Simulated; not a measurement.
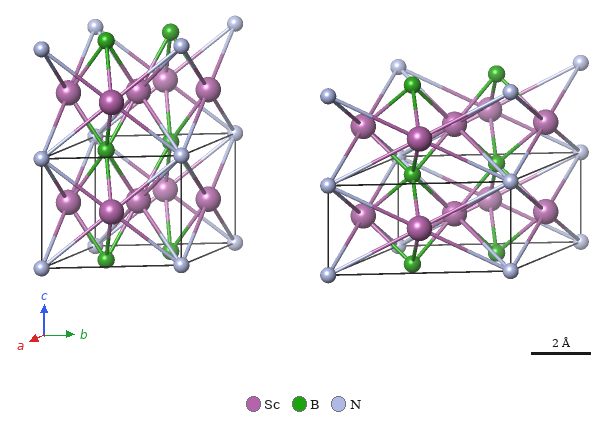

Two geometries of a crystal of Sc$_{3}$B$_{2}$N (a generated structure, set up in P6/mmm) (coarse preliminary run), drawn at one scale. One is the start of a relaxation, the other its converged end. Style: ball-and-stick. Shown: the cell of the calculation, repeated 1 × 1 × 2 with one cell outlined, slightly off an axis.

All numbers below come from DFT PBE, scalar-relativistic, plane waves, PAW. Settings: plane-wave cutoff 420 eV; k-point mesh 6 × 6 × 4; occupations gaussian; smearing width 0.1 eV; no spin polarisation; cell and atoms relaxed; force threshold 0.04 eV/Å; at most 70 steps.

Q: Which of the two is the end point?

A: The right one is the relaxed one. After 11 accepted moves (14 points after the start) the energy has fallen by 866 meV per atom. All forces vanish by symmetry, so only the cell relaxes. Pressure: 27.59 GPa at the start and −0.03 GPa at the end. The line search rejected the trial step at point 6 of the run, counted from 0. The SCF was repeated twice at an unchanged geometry on a basis and grid sized afresh for the cell, which shifted the energy by 66.6 meV per atom at most. The atoms keep their places relative to the cell (all moves are under 0.005 Å). The volume changes by +39.1 %, with a = b 4.790 → 6.251 Å (+30.5 %), c 3.775 → 3.084 Å (−18.3 %). Near-neighbour distances that change, for instance: Sc–Sc 2.395 → 3.125 Å, Sc–Sc 3.775 → 3.084 Å, N–Sc 3.049 → 3.485 Å, B–Sc 2.340 → 2.373 Å. Among the angles between lasting bonds that change: B–Sc–B 107.6° → 81.0°, Sc–B–Sc 107.6° → 81.0°, B–Sc–B 72.4° → 99.0°. The space group stays P6/mmm (No. 191).

Limits of the set-up: the k-point mesh may be coarse for a cell with partly filled bands.

Cost: the PBE cell relaxation behind this (6 atoms in its input) took 32 s of wall time on one thread of Intel Xeon 6975P-C (Granite Rapids), with a peak memory of 0.42 GiB. The command was `dft run input.yaml --threads 1 --pin off --max-ram 2560MiB --backend cpu --events-out ev --progress --plain --runs-dir out`. The host was shared with other jobs. The program was a development build.
